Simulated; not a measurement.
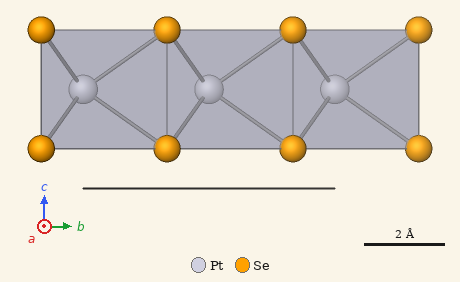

Starting structure of a slab of composition PtSe₂. Style: polyhedral. Shown: the 2 × 2 repeat of the cell, outlined in the plane, without the vacuum, along the a axis.

All numbers below come from an electronic-structure code, DFT PBE+D3(BJ), scalar-relativistic, plane waves, PAW; settings changed.

Input
```yaml
crystal:
  lattice:
    - [3.6548626395, 0.0, 0.0]
    - [-1.8274313197, 3.1652038931, 0.0]
    - [0.0, 0.0, 32.0]
  atoms:
    - { symbol: Pt, position: [0.0, 0.0, 0.5] }
    - { symbol: Se, position: [0.3333333333, 0.6666666667, 0.5466518039] }
    - { symbol: Se, position: [0.3333333333, 0.6666666667, 0.4533481961] }
  periodic: [true, true, false]
basis:
  ecutwfc: 420
kpoints:
  mp_grid: { grid: [12, 12, 1] }
hamiltonian:
  xc: pbe
  dispersion: d3bj
scf:
  occupations: { method: gaussian, width: 0.1 }
  algorithm: direct_min
output:
  forces: true
  eigenvalues: true
  stress: true
relax:
  adjacent_minimum: "off"
  f_tol: 0.01
  max_steps: 40
```

Command:
```bash
dft run input.yaml --threads 2 --pin off --max-ram 5120MiB --backend cpu --events-out ev --progress --plain --runs-dir out
```

What does the optimiser find from here?

Answer. After 3 geometry steps the energy has fallen by 18.2 meV per cell of the calculation. Largest force component: 0.43 eV/Å at the start, 0.00061 eV/Å at the end. The largest moves, 0.041 Å, are those of Se2 and Se3. Se3 goes along the normal (+c). Pt stays in place. The cell doesn't change. Among the contacts that change: Pt1–Se2 2.585 → 2.561 Å.

Final geometry:

```
Pt Se
1.0
     3.65486    0.00000    0.00000
    -1.82743    3.16520    0.00000
     0.00000    0.00000   32.00000
Pt Se
1 2
Direct
  0.00000 0.00000 0.50000
  0.33333 0.66667 0.54537
  0.33333 0.66667 0.45463
```

Timing: the run behind this (3 atoms in its input) took 77 s of wall time on 2 threads of Arm Neoverse V2, with a peak memory of 0.73 GiB. The host was shared with other jobs. The program was a development build.
